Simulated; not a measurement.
## In₄Sb₃As: band-structure calculation

In₄Sb₃As (8 atoms in the cell), computed with DFT LDA, scalar-relativistic, plane waves, PAW, no spin polarisation.

The structure was made by a generator, so it may or may not be a known phase. Figures and captions count atoms from 1; the log counts them from 0 in places.

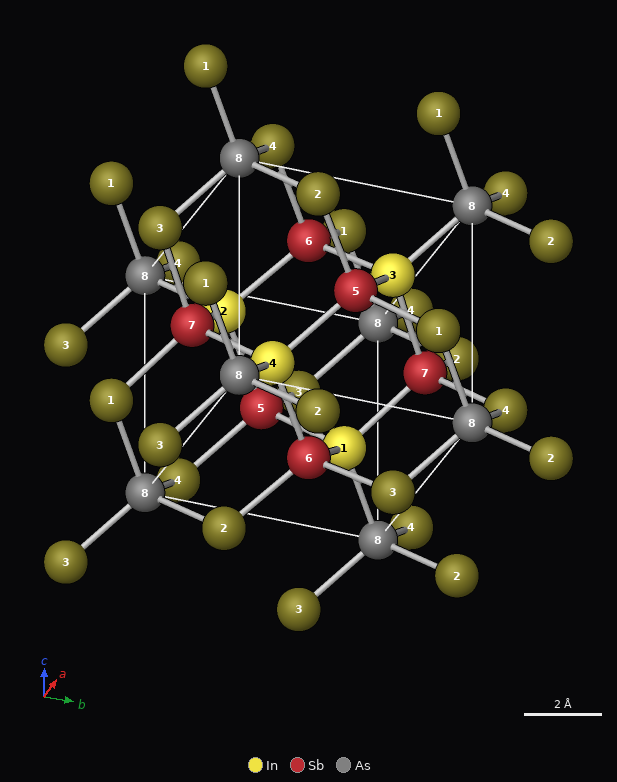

**Figure 1.** The structure as given in the input (ball-and-stick view of the cell of the calculation, seen at an oblique angle; neighbours outside the cell are drawn fainter; atoms are numbered from 1 in the order of the input). An atom can appear more than once, as a periodic image. Near neighbours in the periodic cell (some may lie outside the picture): In has 1 As at 2.73 Å and 3 Sb at 2.86 Å; Sb has 4 In at 2.86 Å; As has 4 In at 2.73 Å.

Input:
```yaml
crystal:
  lattice:
    - [6.5261802, 0.0, 0.0]
    - [0.0, 6.5261802, 0.0]
    - [0.0, 0.0, 6.5261802]
  atoms:
    - { symbol: In, position: [0.241665, 0.758335, 0.241665] }
    - { symbol: In, position: [0.241665, 0.241665, 0.758335] }
    - { symbol: In, position: [0.758335, 0.758335, 0.758335] }
    - { symbol: In, position: [0.758335, 0.241665, 0.241665] }
    - { symbol: Sb, position: [0.0, 0.5, 0.5] }
    - { symbol: Sb, position: [0.5, 0.5, 0.0] }
    - { symbol: Sb, position: [0.5, 0.0, 0.5] }
    - { symbol: As, position: [0.0, 0.0, 0.0] }
basis:
  ecutwfc: 420
kpoints:
  mp_grid: { grid: [6, 6, 6] }
  band_path:
    path:
      - [[0.0, 0.0, 0.0], [0.0, 0.5, 0.0], [0.5, 0.5, 0.0], [0.0, 0.0, 0.0], [0.5, 0.5, 0.5], [0.0, 0.5, 0.0]]
      - [[0.5, 0.5, 0.5], [0.5, 0.5, 0.0]]
    npoints: 14
hamiltonian:
  xc: lda
scf:
  occupations: { method: gaussian, width: 0.1 }
  n_extra_bands: 20
output:
  forces: true
  stress: true
  eigenvalues: true
  populations: true
  dos: { projected: true, de: 0.02, nscf_kmesh: { grid: [8, 8, 8] } }
  bader: true
  write_density: true
  write_potential: true
  elf: true
  volumetric_format: npy
```

Hardware: 4 threads of Intel Xeon (Granite Rapids), 192 GiB of memory available, shared host.

Launch command:
```bash
dft run input.yaml --threads 4 --pin off --max-ram 8192MiB --backend cpu --events-out ev --progress --plain --runs-dir out
```

What the program printed:
```
scf.n_extra_bands = 20 over 56 filled bands (N_el = 112.0): the run solves 76 bands
Engine: dft, x86_64-unknown-linux-gnu
Pseudopotentials: kind: paw
Pseudopotential: In, paw, valence charge 13, recommended cutoff 420 eV (normal), In.paw
Pseudopotential: Sb, paw, valence charge 15, recommended cutoff 420 eV (normal), Sb.paw
Pseudopotential: As, paw, valence charge 15, recommended cutoff 420 eV (normal), As.paw
Functional definition: SPW92
  exchange = slater_x
  correlation = pw_c
Crystal: 8 atoms, lattice volume = 277.957 Å³
Basis set: ecut = 420 eV, 5449 PW (Γ)
Bands: 76, of which v1, the nominal top of the filled ones, is band 56 counted from 1 (55 counted from 0)
Symmetry: 24 space group operations
Space group: P-43m (ITA 215), of the structure as read, at distance tolerance 6.5e-5 Å
k-points: 20 of 216 (time reversal used)
Non-local potential: In, projectors of the file, l = 0: 2, l = 1: 2, l = 2: 2, l = 3: 2
Non-local potential: Sb, projectors of the file, l = 0: 2, l = 1: 2, l = 2: 2, l = 3: 2
Non-local potential: As, projectors of the file, l = 0: 2, l = 1: 2, l = 2: 3, l = 3: 1
PAW form: soft (Blöchl's): semilocal exchange-correlation on the pseudo side does not see the compensation charge
PAW frozen core: In, regenerated for the run's functional, and the local potential with it (the file was generated under x = pbe(κ = 0.804, μ = 0.2195149727645171), c = pbe(β = 0.06672455060314922))
PAW frozen core: Sb, regenerated for the run's functional, and the local potential with it (the file was generated under x = pbe(κ = 0.804, μ = 0.2195149727645171), c = pbe(β = 0.06672455060314922))
PAW frozen core: As, regenerated for the run's functional, and the local potential with it (the file was generated under x = pbe(κ = 0.804, μ = 0.2195149727645171), c = pbe(β = 0.06672455060314922))
PAW one-centre angular grid: In, 590 points (default); XC on 64 Gauss nodes
PAW one-centre angular grid: Sb, 590 points (default); XC on 64 Gauss nodes
PAW one-centre angular grid: As, 590 points (default); XC on 64 Gauss nodes
Initial density: superposition of atomic densities (neutral atoms: chi_scale 0, normalization atom), corrected by the library's trained network
Initial wavefunctions: pseudopotential atomic-orbital guess
Functional: x = slater, c = lda
SCF iter   1: F=—  HF=-45610.376106 eV  |F-HF|=—  |Δ(HF+E_count)|=         —  Δρ=6.86e-3  dr2=9.68e-2  ethr=1.77e-3  ⟨swp⟩=6.7  Hψ=6701  notcnv=0  defer=70
preconditioner: auto → Resta (q_TF=auto, 2.345 Å⁻¹)  ε∞=2.7  [insulator: Δε(μ)=0.382 eV  Ē_g=14.442 eV  σ=0.100 eV  W_gap=0.56  n_scr=56 (ndim 8)  ℏωp=18.9 eV  f_vac=0.127  D(μ)=0.34/eV (n_scr^D=0)  ε∞_Penn≈2.7]
SCF iter   2: F=—  HF=-45610.344920 eV  |F-HF|=—  |Δ(HF+E_count)|=   3.12e-2  Δρ=2.83e-3  dr2=1.59e-2  ethr=8.64e-5  ⟨swp⟩=2.0  Hψ=2841  notcnv=0  defer=75
SCF iter   3: F=—  HF=-45610.341691 eV  |F-HF|=—  |Δ(HF+E_count)|=   3.23e-3  Δρ=5.39e-4  dr2=9.87e-4  ethr=1.42e-5  ⟨swp⟩=3.0  Hψ=2363  notcnv=0  defer=75
SCF iter   4: F=—  HF=-45610.341656 eV  |F-HF|=—  |Δ(HF+E_count)|=   3.52e-5  Δρ=2.24e-4  dr2=2.04e-4  ethr=8.81e-7  ⟨swp⟩=2.0  Hψ=2353  notcnv=0  defer=75
SCF iter   5: F=—  HF=-45610.341673 eV  |F-HF|=—  |Δ(HF+E_count)|=   1.75e-5  Δρ=5.36e-5  dr2=1.39e-5  ethr=1.82e-7  ⟨swp⟩=2.0  Hψ=2361  notcnv=0  defer=75
SCF iter   6: F=—  HF=-45610.341650 eV  |F-HF|=—  |Δ(HF+E_count)|=   2.35e-5  Δρ=2.32e-5  dr2=1.81e-6  ethr=1.24e-8  ⟨swp⟩=2.0  Hψ=2363  notcnv=0  defer=75
SCF iter   7: F=-45610.341649 eV  HF=-45610.341649 eV  |F-HF|=3.51e-8  |Δ(HF+E_count)|=   2.89e-7  Δρ=4.74e-6  dr2=5.22e-8  ethr=8.93e-11  ⟨swp⟩=15.7  Hψ=12700  notcnv=0
SCF 1 converged in 7 iterations: F = -45610.341649 eV  dr2 = 5.22e-8
  greatest PAW one-centre occupation: 0.999 electrons in one spin orbital (limit 2), on the As atom at site 7 (counted from 0), in its partial waves of l = 2
```

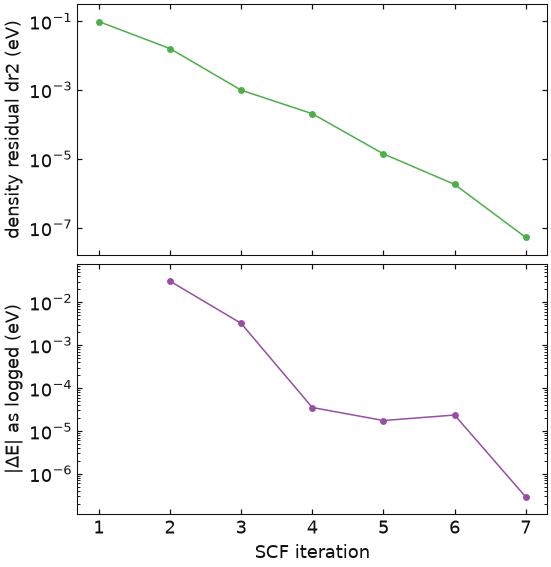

**Figure 2.** Convergence of the self-consistent field: density residual dr2 and size of the energy change against the SCF iteration. The residual falls at every step.

```
NSCF: frozen V_eff on 86 k-points
NSCF: frozen V_eff on 35 k-points
SCF converged after 7 iterations
Free energy (F): -45610.341649 eV
Harris-Foulkes:  -45610.341649 eV  (|F-HF|=3.51e-8)
Internal energy: -45610.339933 eV  (E = F + TS)
E sigma→0 (E₀):  -45610.340791 eV
Entropy (-TS):   -0.001716 eV (-0.215 meV/atom)
Fermi energy:    6.328972 eV
--- Per-component energies (eV) ---
  E_band       = -1213.207586
  E_kinetic    = 1698.698096
  E_local      = -13312.535299  (includes V_loc(G=0)·N_el)
  E_nonlocal   = 1915.180215
  E_hartree    = 5866.671864
  E_xc         = -1342.491790
  E_vxc        = -770.649630  (∫ρ·V_xc dr)
  E_paw        = -31097.631106  (= ΣΔE_a)
  E_vpaw       = -2477.250318  (= ΣTr[D̂ρ^β])
  E_aug_tail   = 0.000103  (compensation charges beyond the density's cutoff)
  E_ewald      = -9343.121861
  E_core_change = 4.889846  (= ΣΔE_core)
  E_smearing   = -0.001716  (= −TS)
  E_closure    = 0.000000  (closes the sum)
  Σ components = -45610.341649   (vs F -45610.341649, Δ=0.00e0)
--- Forces (eV/Å), atoms counted from 1 ---
  atom   1  In     0.00747654    -0.00747654     0.00747654
  atom   2  In     0.00747654     0.00747654    -0.00747654
  atom   3  In    -0.00747654    -0.00747654    -0.00747654
  atom   4  In    -0.00747654     0.00747654     0.00747654
  atom   5  Sb     0.00000000     0.00000000    -0.00000000
  atom   6  Sb     0.00000000    -0.00000000    -0.00000000
  atom   7  Sb     0.00000000    -0.00000000    -0.00000000
  atom   8  As     0.00000000    -0.00000000     0.00000000
  max |Σ_I F_I| component: 8.90e-17 eV/Å
--- Stress (GPa, compression-positive) ---
       -3.390815      -0.000000       0.000000
       -0.000000      -3.390815      -0.000000
        0.000000       0.000000      -3.390815
  P = ⅓ Tr σ = -3.3908 GPa (-33.908 kbar)
--- Band table (eV; the first three rows and the last of 20) ---
  k-point 0: bands = ["-29.0911", "-29.0911", "-29.0911", "-29.0862", "-29.0862", "-22.0448", "-22.0448", "-22.0448", "-22.0359", "-22.0359", "-22.0359", "-22.0332", "-22.0332", "-22.0332", "-22.0299", "-22.0299", "-22.0282", "-22.0197", "-22.0183", "-22.0183", "-8.1622", "-8.1331", "-8.1331", "-8.0604", "-8.0604", "-8.0604", "-8.0235", "-8.0235", "-8.0235", "-8.0153", "-8.0153", "-8.0153", "-8.0024", "-8.0024", "-8.0024", "-7.9854", "-7.9854", "-7.9764", "-7.9764", "-7.9764", "-4.5617", "-3.1849", "-2.2917", "-2.2917", "0.6162", "0.6162", "0.6162", "4.1505", "4.1505", "4.1505", "4.2996", "4.2996", "4.2996", "5.4140", "6.3160", "6.3160", "6.3160", "7.6391", "7.6391", "7.7020", "7.7020", "7.7020", "7.8725", "9.4336", "9.4336", "9.4336", "12.0329", "13.6426", "13.6426", "13.6426", "14.3806", "14.3806", "14.3806", "14.8322", "14.8322", "14.8322"]
  k-point 1: bands = ["-29.0911", "-29.0911", "-29.0911", "-29.0862", "-29.0862", "-22.0448", "-22.0448", "-22.0448", "-22.0359", "-22.0358", "-22.0358", "-22.0334", "-22.0334", "-22.0332", "-22.0299", "-22.0298", "-22.0283", "-22.0196", "-22.0184", "-22.0183", "-8.1594", "-8.1298", "-8.1291", "-8.0660", "-8.0579", "-8.0579", "-8.0272", "-8.0252", "-8.0252", "-8.0181", "-8.0172", "-8.0172", "-8.0012", "-8.0003", "-8.0003", "-7.9861", "-7.9849", "-7.9775", "-7.9775", "-7.9770", "-4.5055", "-3.2162", "-2.4270", "-2.2830", "0.6394", "0.6394", "0.9089", "4.0172", "4.0443", "4.0443", "4.1552", "4.3362", "4.3362", "4.6965", "6.0726", "6.0726", "6.9938", "7.6155", "7.9447", "8.0385", "8.0660", "8.0660", "8.2193", "9.1445", "9.7757", "9.7757", "12.5159", "12.9488", "13.1813", "13.1813", "13.5342", "13.7031", "13.7996", "13.7996", "14.1758", "14.8065"]
  k-point 2: bands = ["-29.0911", "-29.0911", "-29.0911", "-29.0862", "-29.0862", "-22.0448", "-22.0448", "-22.0448", "-22.0359", "-22.0353", "-22.0353", "-22.0339", "-22.0339", "-22.0332", "-22.0299", "-22.0295", "-22.0285", "-22.0194", "-22.0186", "-22.0183", "-8.1535", "-8.1225", "-8.1180", "-8.0804", "-8.0509", "-8.0509", "-8.0356", "-8.0308", "-8.0308", "-8.0239", "-8.0201", "-8.0201", "-7.9978", "-7.9959", "-7.9959", "-7.9886", "-7.9836", "-7.9803", "-7.9803", "-7.9784", "-4.3667", "-3.3294", "-2.6352", "-2.2656", "0.6886", "0.6886", "1.6222", "3.5173", "3.7828", "3.7828", "3.9126", "3.9549", "4.5775", "4.5775", "5.5686", "5.5686", "7.6224", "7.9453", "8.2999", "8.6210", "8.9194", "8.9194", "9.0443", "9.1815", "10.5763", "10.5763", "11.6075", "11.9705", "12.1394", "12.1394", "12.5727", "12.7084", "12.7084", "13.0508", "13.7133", "14.8280"]
  k-point 19: bands = ["-29.0911", "-29.0911", "-29.0911", "-29.0862", "-29.0862", "-22.0454", "-22.0445", "-22.0445", "-22.0348", "-22.0348", "-22.0348", "-22.0345", "-22.0345", "-22.0345", "-22.0292", "-22.0292", "-22.0292", "-22.0188", "-22.0188", "-22.0188", "-8.1389", "-8.1012", "-8.1012", "-8.1012", "-8.0473", "-8.0473", "-8.0473", "-8.0422", "-8.0422", "-8.0388", "-8.0388", "-8.0388", "-7.9855", "-7.9855", "-7.9843", "-7.9843", "-7.9843", "-7.9803", "-7.9803", "-7.9803", "-4.1048", "-2.8458", "-2.8458", "-2.8458", "0.8584", "0.8584", "0.8584", "1.0032", "5.1201", "5.1201", "5.1201", "5.4896", "5.4896", "5.4896", "5.6479", "5.6479", "6.1746", "6.8102", "6.8102", "6.8102", "10.0669", "10.0669", "10.2993", "10.2993", "10.2993", "10.3028", "10.3028", "10.3028", "12.2858", "12.2858", "12.2858", "12.7516", "13.9755", "13.9755", "13.9755", "14.4295"]
--- Löwdin populations: 8 sites ---
  site symbol       q [e]
     0     In     12.9820
     1     In     12.9820
     2     In     12.9820
     3     In     12.9820
     4     Sb     14.9162
     5     Sb     14.9162
     6     Sb     14.9162
     7     As     15.1789
  spilling = 0.001288 (of n_electrons = 112.000000)
--- Bader charges: 8 sites ---
  site symbol  charge [e]  shift [e]
     0     In      0.4486     0.0002
     1     In      0.4486     0.0002
     2     In      0.4486     0.0002
     3     In      0.4486     0.0002
     4     Sb     -0.3921     0.0001
     5     Sb     -0.3921     0.0001
     6     Sb     -0.3921     0.0001
     7     As     -0.6182     0.0006
  estimated error of the sums over rays = 3.4e-4 e
```

File bader_charges.tsv:
```
# site	symbol	x_ang	y_ang	z_ang	partial_charge_e	electrons	volume_ang3	relative_density_drop	shared_charge_e	partial_wave_shift_e
# quadrature_error_electrons = 3.4e-4
0	In	1.5771	4.9490	1.5771	0.44861	48.55139	29.32	-	0.44861	0.00021
1	In	1.5771	1.5771	4.9490	0.44861	48.55139	29.32	-	0.44861	0.00021
2	In	4.9490	4.9490	4.9490	0.44861	48.55139	29.32	-	0.44861	0.00021
3	In	4.9490	1.5771	1.5771	0.44861	48.55139	29.32	-	0.44861	0.00021
4	Sb	0.0000	3.2631	3.2631	-0.39210	51.39210	41.85	-	-0.39210	0.00008
5	Sb	3.2631	3.2631	0.0000	-0.39208	51.39208	41.85	-	-0.39208	0.00008
6	Sb	3.2631	0.0000	3.2631	-0.39210	51.39210	41.85	-	-0.39210	0.00008
7	As	0.0000	0.0000	0.0000	-0.61815	33.61815	35.11	-	-0.61815	0.00059
```

File populations.tsv:
```
# site	symbol	l	j	q
# orbitals = lowdin
# n_electrons = 112.000000
# spilling = 0.001288
0	In	0_5S	-	1.217058
0	In	1_5P	-	1.778899
0	In	2_4D	-	9.986075
1	In	0_5S	-	1.217058
1	In	1_5P	-	1.778899
1	In	2_4D	-	9.986075
2	In	0_5S	-	1.217058
2	In	1_5P	-	1.778899
2	In	2_4D	-	9.986075
3	In	0_5S	-	1.217058
3	In	1_5P	-	1.778899
3	In	2_4D	-	9.986075
4	Sb	0_5S	-	1.519278
4	Sb	1_5P	-	3.402928
4	Sb	2_4D	-	9.994026
5	Sb	0_5S	-	1.519278
5	Sb	1_5P	-	3.402928
5	Sb	2_4D	-	9.994026
6	Sb	0_5S	-	1.519278
6	Sb	1_5P	-	3.402928
6	Sb	2_4D	-	9.994026
7	As	0_4S	-	1.601746
7	As	1_4P	-	3.579272
7	As	2_3D	-	9.997878
```

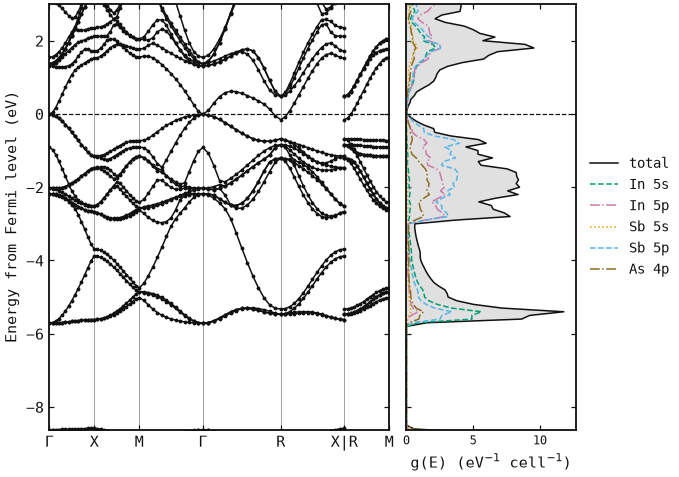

**Figure 3.** Band structure along Γ–X–M–Γ–R–X|R–M and density of states (projected on Löwdin-orthogonalised atomic shells), with energies from the Fermi level. Bands cross the Fermi level: a metal at this level of theory.

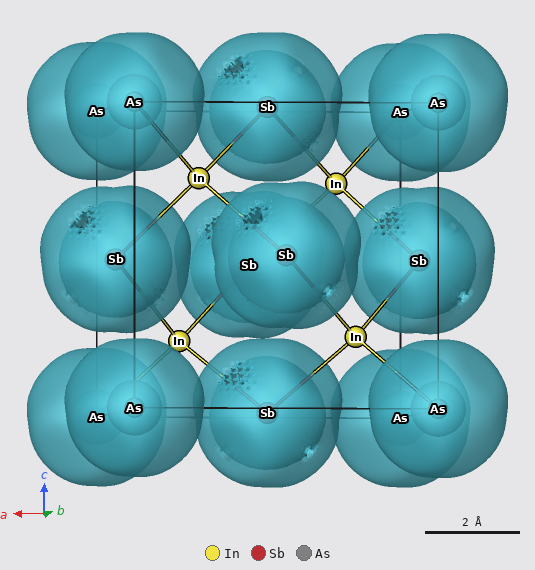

**Figure 4.** Isosurface of the electron localisation function at 0.5 (cyan), seen at an oblique angle. Core shells and regions of very low density are left out. Sticks mark near contacts. The outline is the cell set on symmetry axes. Along the contacts the grid gives the following. In–As (2.73 Å): the ELF peaks at about 0.75 between the atoms, which marks a shared electron pair. In–Sb (2.86 Å): the ELF peaks at about 0.65 between the atoms. In a PAW calculation such maps are meaningful between the atoms, not at the nuclei.

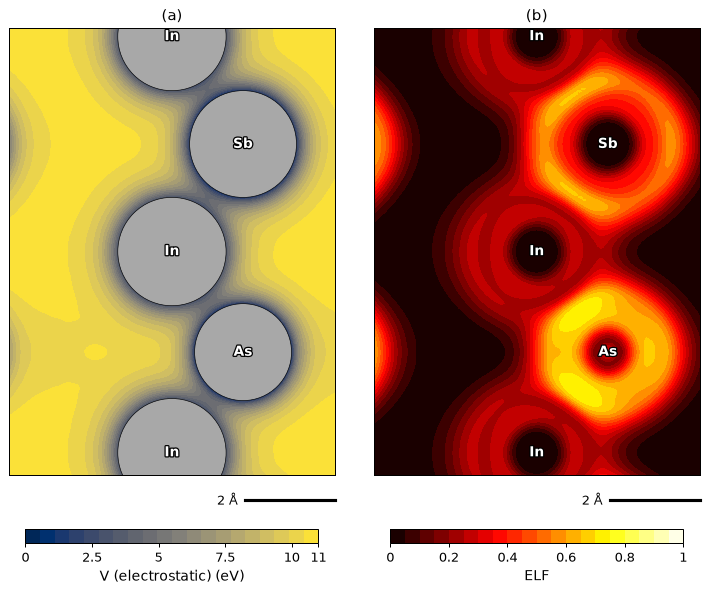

**Figure 5.** (a) electrostatic potential (local pseudopotential plus Hartree) felt by an electron; (b) ELF on the (11̄0) plane of the conventional cell. Grey discs, where drawn, cover atomic cores. The section cuts through In, Sb and As sites. In–As (2.73 Å): the ELF peaks at about 0.75 between the atoms (a shared electron pair). In–Sb (2.86 Å): the ELF peaks at about 0.65 between the atoms. Outside the cores the potential energy rises away from the atoms and is highest about 2.8 Å from the nearest atoms; outside the discs it spans about 10 eV, and its zero is arbitrary.

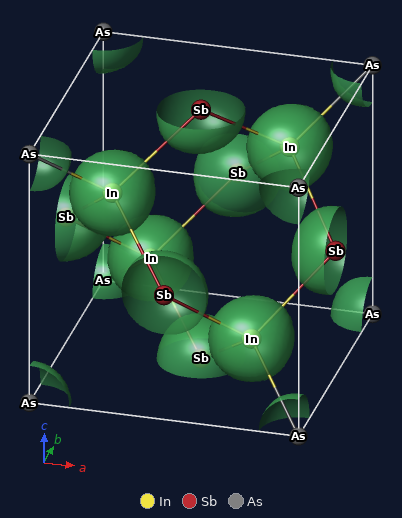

**Figure 6.** Isosurface of the valence electron density at 0.5 e/Å³ (green), seen at an oblique angle. Sticks mark near contacts. The outline is the cell set on symmetry axes. At this value the density breaks into separate islands; it holds about 75 % of the electrons treated as valence (semicore included). It is pinched off along the In–As (2.73 Å) and In–Sb (2.86 Å) contacts. On the grid the lowest density along these lines, outside the cores, is 0.35 e/Å³ (In–As, 2.73 Å) and 0.33 e/Å³ (In–Sb, 2.86 Å).

Results in brief:

| quantity | value |
| --- | --- |
| outcome | converged |
| space group (tolerance 0.01 Å) | P-43m (215) |
| electrons treated | 112 |
| free energy | −45610.3416 eV |
| Fermi energy | 6.329 eV |
| gap on the k-point mesh | none (metallic) |
| pressure | −3.39 GPa |
| largest force (length of the vector) | 0.013 eV/Å |
| wall time | 55 s (CPU time 3.6 min) |
| peak memory | 1.5 GiB |
